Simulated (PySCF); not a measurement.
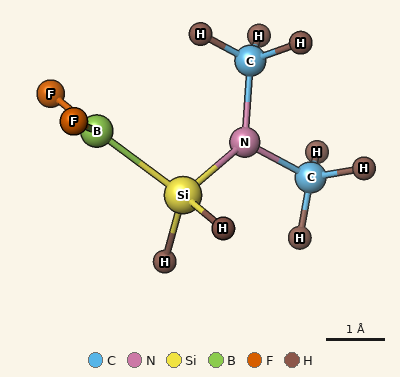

C2H8BF2NSi, before the relaxation. A ball-and-stick model, seen at a tilt.

The start comes from GFN2-xTB. Its atoms were then displaced at random by about 0.01 Å.

These are results of PBE0-D3(BJ)/def2-SVP geometry optimisation, gas phase (PySCF 2.14.0, density-fitted response routines), not measurements.

```xyz
15

C    -0.5453    0.8949    1.0444
N    -0.4792   -0.2140    0.1436
C    -1.7675   -0.8595   -0.0557
Si    0.8417   -0.4340   -0.9842
B     2.4336    0.4161   -0.2678
F     3.1725    1.2784   -0.9507
F     2.9695    0.1876    0.9337
H    -1.2102    1.7059    0.6374
H     0.4181    1.3574    1.2226
H    -0.9714    0.5931    2.0141
H    -1.6220   -1.7397   -0.6594
H    -2.1559   -1.1617    0.9240
H    -2.4974   -0.1834   -0.5456
H     0.9035   -1.8968   -1.1176
H     0.4946    0.0383   -2.3462
```

**Predict the outcome.**

The atom that moves furthest after the best rigid fit is F6 (1.06 Å). Largest moves by element: F 1.06 Å, H 0.50 Å, Si 0.18 Å, C 0.14 Å, B 0.14 Å, N 0.04 Å. Near-neighbour distances that change, for instance: Si4–B5 1.942 → 2.032 Å, Si4–H14 1.470 → 1.497 Å, Si4–H15 1.483 → 1.508 Å, C1–H8 1.125 → 1.109 Å. Among the angles between lasting bonds that change: B5–Si4–H15 113.0° → 106.9°, B5–Si4–H14 115.8° → 109.8°, N2–Si4–H14 102.4° → 108.0°. Among other motions, groups turn about Si4–B5 by about 55°. After 20 geometry steps the energy has fallen by 0.286 eV. Cost: 4.8 min on 1 thread of Arm Neoverse N1, with other jobs on the host.

History of the run:

| step | E − E(0), eV |
| --- | --- |
| 0 | 0.0000 |
| 1 | -0.2202 |
| 2 | -0.2406 |
| 3 | -0.2447 |
| 4 | -0.2467 |
| 5 | -0.2486 |
| 6 | -0.2509 |
| 7 | -0.2515 |
| 8 | -0.2579 |
| 9 | -0.2659 |
| 10 | -0.2688 |
| 11 | -0.2787 |
| 12 | -0.2796 |
| 13 | -0.2828 |
| 14 | -0.2825 |
| 15 | -0.2842 |
| 16 | -0.2844 |
| 17 | -0.2852 |
| 18 | -0.2858 |
| 19 | -0.2859 |
| 20 | -0.2863 |

The structure at the end:

```xyz
15

C    -0.6268    0.9567    1.0221
N    -0.5021   -0.1886    0.1542
C    -1.7131   -0.9585    0.0249
Si    0.7535   -0.2839   -1.0403
B     2.5232    0.3138   -0.2410
F     3.6268    0.3221   -0.9655
F     2.6549    0.7200    1.0093
H    -1.3708    1.6944    0.6580
H     0.3361    1.4759    1.1300
H    -0.9428    0.6464    2.0355
H    -1.5379   -1.8610   -0.5805
H    -2.0716   -1.2890    1.0174
H    -2.5397   -0.3904   -0.4495
H     0.8565   -1.7073   -1.4916
H     0.5386    0.5321   -2.2903
```

After the run, drawn alike:

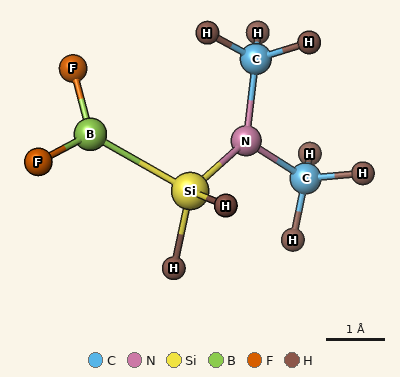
